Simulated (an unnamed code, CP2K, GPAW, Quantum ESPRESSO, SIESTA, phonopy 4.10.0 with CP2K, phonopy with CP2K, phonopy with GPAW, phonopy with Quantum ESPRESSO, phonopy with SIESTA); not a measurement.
# K3HO (Pm-3m): frozen phonons in the unit cell, part 3 of 3

Wanted: relaxed cell and Γ modes of K3HO (Pm-3m), from more than one program.

Quantum ESPRESSO 7.5; DFT LDA, plane waves, GBRV ultrasoft pseudopotentials (first level; the others are named where they enter).

So far, highest optical zone-centre mode (no LO-TO term) (cm⁻¹): step 5 (force constants by phonopy, Quantum ESPRESSO LDA (own cell)) 293; step 7 (from forces to phonons, GPAW LDA) 294; step 11 (from forces to phonons, SIESTA LDA DZP (own cell)) 371.

The structure was built from a prototype and need not be the compound's stable phase.

### 13. Forces on displaced atoms, CP2K GFN1-xTB

Extended tight binding keeps a minimal basis and fitted matrix elements, to save cost against DFT; its parameters were fitted to molecules.

This step: GFN1-xTB tight binding, periodic (CP2K 2026.2).

Contents of forces.py:

```python
import os
import numpy as np
from ase.io import read, write
from ase.calculators.cp2k import CP2K
from glob import glob

INP = '''&FORCE_EVAL
 &DFT
  &QS
   METHOD xTB
   EPS_DEFAULT 1E-12
   &XTB
    GFN_TYPE 1
    DO_EWALD T
    CHECK_ATOMIC_CHARGES F
   &END
  &END
  &POISSON
   &EWALD
    EWALD_TYPE SPME
    ALPHA 1.0
    GMAX 75
   &END
  &END
  &KPOINTS
   SCHEME MONKHORST-PACK 6 6 6
   GAMMA_CENTERED T
  &END
  &SCF
   EPS_SCF 1E-6
   SCF_GUESS ATOMIC
   ADDED_MOS 10
   &DIAGONALIZATION
   &END
   &MIXING
    METHOD BROYDEN_MIXING
    ALPHA 0.2
    NBUFFER 10
   &END
   &SMEAR
    METHOD FERMI_DIRAC
    ELECTRONIC_TEMPERATURE 300
   &END
  &END
 &END
&END'''

def calculator(label):
    return CP2K(command='mpirun -n 2 cp2k.psmp -s', label=label, xc=None, basis_set=None, basis_set_file=None, potential_file=None,
                pseudo_potential=None, cutoff=None, max_scf=200, poisson_solver=None, stress_tensor=False, print_level='MEDIUM', inp=INP)

forces = []
for name in sorted(glob('POSCAR-*')):
    atoms = read(name, format='vasp')
    atoms.calc = calculator(name.replace('POSCAR', 'disp'))
    forces.append(atoms.get_forces())
    print(name, 'energy', round(atoms.get_potential_energy(), 6), 'eV  largest force', round(float(abs(forces[-1]).max()), 5), 'eV/A', flush=True)
    atoms.calc.close()
np.save('forces.npy', np.array(forces))
```

Contents of POSCAR:

```
H  O  K 
 1.0000000000000000
     5.0046809000000012    0.0000000000000000    0.0000000000000000
     0.0000000000000000    5.0046809000000012    0.0000000000000000
     0.0000000000000000    0.0000000000000000    5.0046809000000012
 H   O   K  
   1   1   3
Direct
  0.0000000000000000  0.0000000000000000  0.0000000000000000
  0.5000000000000000  0.5000000000000000  0.5000000000000000
  0.5000000000000000  0.5000000000000000  0.0000000000000000
  0.5000000000000000  0.0000000000000000  0.5000000000000000
  0.0000000000000000  0.5000000000000000  0.5000000000000000
```

Contents of displace.py:

```python
import phonopy
from phonopy.interface.calculator import read_crystal_structure, write_supercells_with_displacements

cell, info = read_crystal_structure('POSCAR', interface_mode='vasp')
ph = phonopy.Phonopy(cell, supercell_matrix=[1, 1, 1], primitive_matrix='P')
ph.generate_displacements(distance=0.03)
write_supercells_with_displacements('vasp', ph.supercell, ph.supercells_with_displacements)
ph.save('phonopy_disp.yaml')
print(len(ph.supercells_with_displacements), 'displaced supercells of', len(ph.supercell), 'atoms')
```

Launch:

```
$ python displace.py
$ python forces.py
```

What it wrote:

```text
POSCAR-001 energy -165.633163 eV  largest force 0.03458 eV/A
POSCAR-002 energy -165.633487 eV  largest force 0.05744 eV/A
POSCAR-003 energy -165.630791 eV  largest force 0.13262 eV/A
```

Worked out from the results:

```yaml
net_force_left_over_by_displaced_cell: 0, 0, 0 eV/Å
```

The largest force components lie between 0.035 and 0.13 eV/Å.

### 14. Force constants by phonopy, CP2K GFN1-xTB

Contents of phonons.py:

```python
import numpy as np
import phonopy

ph = phonopy.load('phonopy_disp.yaml', produce_fc=False, is_nac=False)
f = np.load('forces.npy')
ph.forces = f - f.mean(axis=1, keepdims=True)
ph.produce_force_constants()
ph.symmetrize_force_constants()
ph.run_qpoints([[0, 0, 0]])
print('THz', np.round(ph.qpoints.frequencies[0], 3))
ph.set_irreps([0, 0, 0], degeneracy_tolerance=0.05)
ph.show_irreps()
```

Launch:

```
$ python phonons.py
```

What it wrote:

```text
THz [-16.864 -16.864 -16.864  -5.467  -5.467  -5.467  -0.      0.      0.
   2.857   2.857   2.857   7.531   7.531   7.531]

-------------------------------
  Irreducible representations
-------------------------------
q-point: [0. 0. 0.]
Point group: m-3m
Point group at q-point: m-3m

Original rotation matrices:

     1         2         3         4         5         6
 --------  --------  --------  --------  --------  --------
  1  0  0  -1  0  0   0 -1  0   0  1  0  -1  0  0   1  0  0
  0  1  0   0 -1  0   1  0  0  -1  0  0   0 -1  0   0  1  0
  0  0  1   0  0 -1   0  0  1   0  0 -1   0  0  1   0  0 -1

     7         8         9        10        11        12
 --------  --------  --------  --------  --------  --------
[...]
13        14        15        16        17        18
 --------  --------  --------  --------  --------  --------
[...]
37        38        39        40        41        42
[...]
43        44        45        46        47        48
[...]
Transformation matrix:

 1.000  0.000  0.000
[...]
C2        sgd       C3        S6        C4        S4
[...]
C3        S6        C2        sgd       C3        S6
[...]
C4        S4        C3        S6        C4        S4
[...]
C3        S6        C2        sgd       C3        S6
 --------  --------  --------  --------  --------  --------
[...]
C2        sgd       C3        S6        C4        S4
 --------  --------  --------  --------  --------  --------
[...]
0  0 -1   0  0  1   0  0 -1   0  0  1   0  0 -1   0  0  1
  0 -1  0   0  1  0  -1  0  0   1  0  0   0  1  0   0 -1  0

Character table:

  1 ( -16.864): T1u
    ( 3,   0.0) ( 3, 180.0) ( 1,   0.0) ( 1, 180.0) ( 1, 180.0) ( 1,   0.0)
    ( 1,   0.0) ( 1, 180.0) ( 1, 180.0) ( 1,   0.0) ( 1, 180.0) ( 1,   0.0)
    ( 1, 180.0) ( 1,   0.0) ( 1, 180.0) ( 1,   0.0) ( 0,   0.0) ( 0,   0.0)
[...]
4 (  -5.467): T1u
[...]
7 (  -0.000): T1u
[...]
10 (   2.857): T2u
[...]
13 (   7.531): T1u
[...]
( 0,   0.0) ( 0,   0.0) ( 1, 180.0) ( 1,   0.0) ( 0,   0.0) ( 0,   0.0)
    ( 1, 180.0) ( 1,   0.0) ( 0,   0.0) ( 0,   0.0) ( 1,   0.0) ( 1, 180.0)
```

Worked out from the results:

```yaml
highest_optical_zone_centre_mode_no_lo_to_term: 251.2 cm⁻¹
lowest_optical_zone_centre_mode: -562.5 cm⁻¹
```

No LO-TO term; unit eigenvectors of the mass-weighted matrix. Modes at Γ, with each element's share of the kinetic energy (negative means imaginary):

| mode | frequency (cm⁻¹) | symmetry | H % | O % | K % |
| --- | --- | --- | --- | --- | --- |
| 1 | -562.5 | T1u | 98 | 1 | 0 |
| 2 | -562.5 | T1u | 98 | 1 | 0 |
| 3 | -562.5 | T1u | 98 | 1 | 0 |
| 4 | -182.3 | T1u | 1 | 86 | 13 |
| 5 | -182.3 | T1u | 1 | 86 | 13 |
| 6 | -182.3 | T1u | 1 | 86 | 13 |
| 7 | 0.0 | T1u | 1 | 12 | 87 |
| 8 | 0.0 | T1u | 1 | 12 | 87 |
| 9 | 0.0 | T1u | 1 | 12 | 87 |
| 10 | 95.3 | T2u | 0 | 0 | 100 |
| 11 | 95.3 | T2u | 0 | 0 | 100 |
| 12 | 95.3 | T2u | 0 | 0 | 100 |
| 13 | 251.2 | T1u | 0 | 1 | 99 |
| 14 | 251.2 | T1u | 0 | 1 | 99 |
| 15 | 251.2 | T1u | 0 | 1 | 99 |

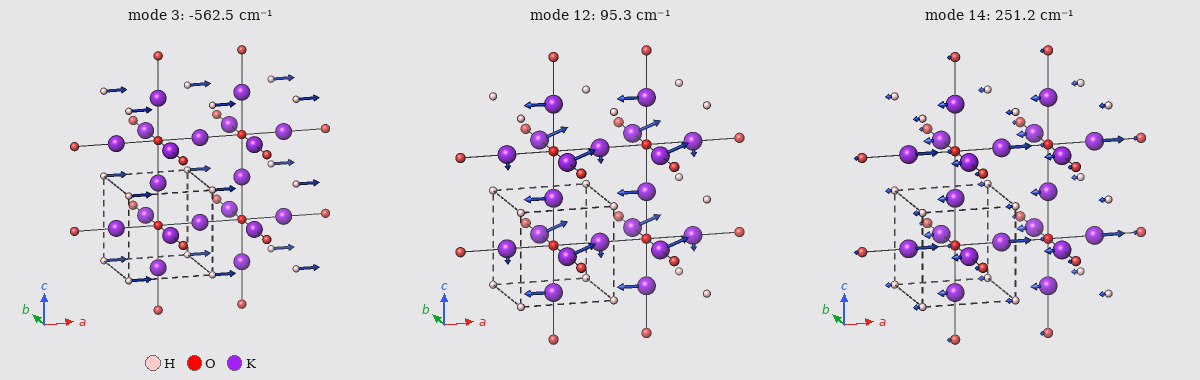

Displacement patterns of modes 3, 12 and 14 at Γ; arrows are exaggerated. 2×1×2 cells are drawn. Some periodic images of atoms are drawn too.

The highest optical mode goes from 293 cm⁻¹ in the first level to 251 cm⁻¹ in the same cell, which was relaxed with LDA and not with GFN1-xTB.

### 15. Side by side: Quantum ESPRESSO LDA GBRV ultrasoft 45 (own cell) and CP2K GFN1-xTB

Worked out from the results:

- root-mean-square difference: 284.9 cm⁻¹
- largest difference: 395.9 cm⁻¹

Optical modes, paired by symmetry label. Frequencies side by side, by row:

| q (reciprocal lattice) | mode | Quantum ESPRESSO LDA GBRV ultrasoft 45 (own cell) (cm⁻¹) | CP2K GFN1-xTB (cm⁻¹) |
| --- | --- | --- | --- |
| 0 0 0 | 1 | -166.6 | -562.5 |
| 0 0 0 | 2 | -166.6 | -562.5 |
| 0 0 0 | 3 | -166.6 | -562.5 |
| 0 0 0 | 4 | -34.16 | 95.31 |
| 0 0 0 | 5 | -34.16 | 95.31 |
| 0 0 0 | 6 | -34.16 | 95.31 |
| 0 0 0 | 10 | 204.1 | -182.3 |
| 0 0 0 | 11 | 204.1 | -182.3 |
| 0 0 0 | 12 | 204.1 | -182.3 |
| 0 0 0 | 13 | 292.9 | 251.2 |
| 0 0 0 | 14 | 292.9 | 251.2 |
| 0 0 0 | 15 | 292.9 | 251.2 |

The largest difference on the solved modes is 395.9 cm⁻¹, 135 % of the first level's highest frequency, on a mode that goes from 167i to 563i cm⁻¹.

### 16. All levels side by side

Results are set side by side.

Optical modes at the zone centre, no LO-TO term. Levels:

| level | volume (Å³/atom) | highest (cm⁻¹) | median (cm⁻¹) | lowest optical (cm⁻¹) | imaginary modes |
| --- | --- | --- | --- | --- | --- |
| Quantum ESPRESSO LDA GBRV ultrasoft 45 (own cell) | 25.07 | 292.9 | 85 | -166.6 | 6 |
| GPAW LDA 650 | 25.07 | 293.9 | 85.5 | -168.5 | 6 |
| SIESTA LDA DZP (own cell) | 25.15 | 371.4 | 74.8 | -168.3 | 6 |
| CP2K GFN1-xTB | 25.07 | 251.2 | -43.5 | -562.5 | 6 |

The highest mode spans 251.2 to 371.4 cm⁻¹ over the rows.

### 17. What came out

* space group after relaxation: Pm-3m
* highest and lowest optical mode, Quantum ESPRESSO LDA GBRV ultrasoft 45 (own cell): 293 and -167 cm⁻¹
* highest and lowest optical mode, GPAW LDA 650: 294 and -168 cm⁻¹
* highest and lowest optical mode, SIESTA LDA DZP (own cell): 371 and -168 cm⁻¹
* highest and lowest optical mode, CP2K GFN1-xTB: 251 and -562 cm⁻¹
* highest optical zone-centre mode (no LO-TO term) (first level): 292.9 cm⁻¹

What this shows: With Quantum ESPRESSO LDA the optical modes of K3HO at the zone centre run from 167i to 293 cm⁻¹, so the structure is a saddle point at this level. Without the LO-TO term the highest polar mode is the transverse one. In the first level's cell, GPAW LDA 650 misses Quantum ESPRESSO LDA GBRV ultrasoft 45 by 0.46 %, and CP2K GFN1-xTB, the farthest, misses it by 97 % of its highest frequency (root mean square). Each in its own relaxed cell, SIESTA LDA DZP misses Quantum ESPRESSO LDA GBRV ultrasoft 45 by 15 % of its highest frequency (root mean square). Of the further levels GPAW LDA 650 and SIESTA LDA DZP (own cell) stand closest, 15 % apart by the same measure. Imaginary modes count as negative numbers here; near zero a small change of the force constants moves a frequency far, so these shares overstate differences in soft modes and another measure could rank the levels otherwise. Where modes are paired by rank, a crossing of modes can hide larger changes than these shares show. Every level has imaginary modes at the zone centre, so this structure is a saddle point. No LO-TO term was added to the displaced-cell results, so polar modes near Γ lack their splitting. Fitted and semiempirical models are trusted only near the systems that they were fitted to. These are harmonic frequencies at zero temperature: anharmonic shifts and linewidths and thermal expansion are left out. The unnamed code's run uses PAW files made for PBE under another functional. The structure is a hypothetical one, built on a prototype.

[Host names and launcher messages were left out of these logs when they were recorded.]

[Logs are printed without paths, hosts, clocks, repeated set-up lines and the standing remarks that a program may print on its own settings, such as how far it seeks lower states.]

[Hosts, paths, dates, database ids (printed as entryN), source tags and the programs' standing remarks are cut or masked in the printed files.]
